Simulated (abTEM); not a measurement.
# NaVF₃ seen along [001] in a scanning transmission electron microscope

NaVF₃, cubic, space group Pm3̄m (No. 221); a = 4.099 Å. Multislice simulation (abTEM) with 100 keV electrons focused to a probe of 21 mrad half-angle, through 41 Å of crystal along [001], with the atoms at rest. The potential is that of free atoms plus the change by bonding from a density by PBE in GPAW (a 550 eV cutoff and 5 × 5 × 5 k-points). The annular bright-field detector collects from 10 to 21 mrad.

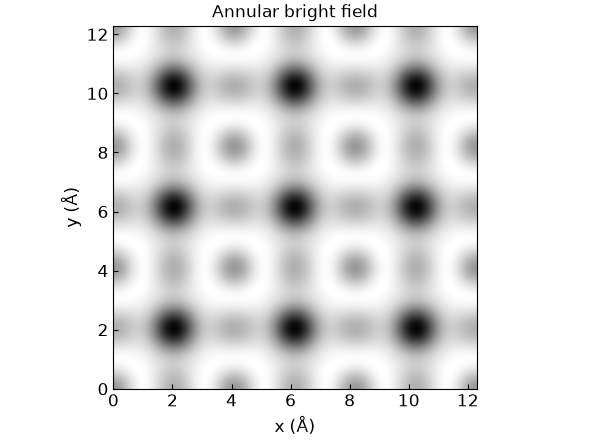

In the annular bright field atoms are dark: the V/F column lies about 37 % under the open gap, Na about 14 % and F about 11 %. In the length of one repeat the V/F column holds two atoms and the Na column one.

The run says nothing on whether this crystal structure is the stable one.

Run time: 5.2 s on 1 thread of Arm Neoverse V1, shared host (abTEM, STEM image, NaVF3).
